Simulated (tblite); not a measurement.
# C7H7F3O: the cost of one run

Computed with tblite 0.8.0 and PySCF 2.14.0, with density-fitted response routines of our own, on a single molecule in the gas phase. Atoms count from 0, in the outputs and in this text.

## 1. The molecule as given

18 atoms, charge 0, multiplicity 1; geometry from: force field or distance geometry start.

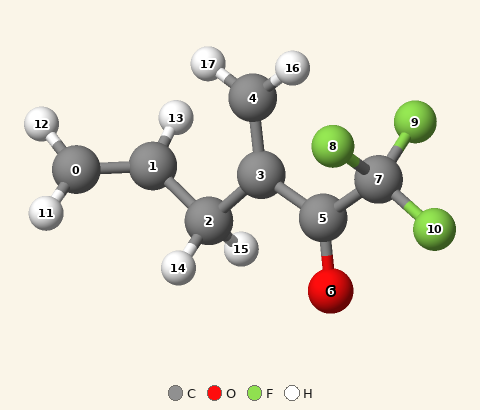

The starting geometry (carbon grey, oxygen red, fluorine green, hydrogen white), atoms numbered; sticks join atoms by distance.

## 2. Geometry optimisation with GFN2-xTB

The job: settings as JSON, then the geometry in Å.

```
{"job": {"kind": "relax", "xc": "GFN2-xTB", "basis": "xTB"}, "charge": 0, "multiplicity": 1}
C      3.104600     0.216700    -0.048600
C      1.969700    -0.229400    -0.560600
C      0.801600     0.599500    -0.887600
C     -0.335000     0.091100    -0.067600
C     -0.199200    -0.929900     0.790900
C     -1.627200     0.771900    -0.236500
O     -1.748500     1.744500    -1.045400
C     -2.834400     0.379200     0.526400
F     -2.496100     0.536500     1.869800
F     -3.046800    -0.967600     0.218700
F     -3.951800     1.088900     0.156300
H      3.307800     1.244000     0.186700
H      3.885500    -0.516100     0.165800
H      1.893900    -1.310700    -0.742300
H      0.996400     1.687400    -0.663600
H      0.600600     0.511500    -1.965300
H     -1.064600    -1.242400     1.354900
H      0.734700    -1.463100     0.936400
```

Command:

```
OMP_NUM_THREADS=2 python probes_run.py task.json out
```

The driver reads the jobs from task.json and runs them one after another.

Q: Estimate the wall time of this first job on 2 threads of Intel Xeon at 2.70GHz, shared host.

About 1.2 s.
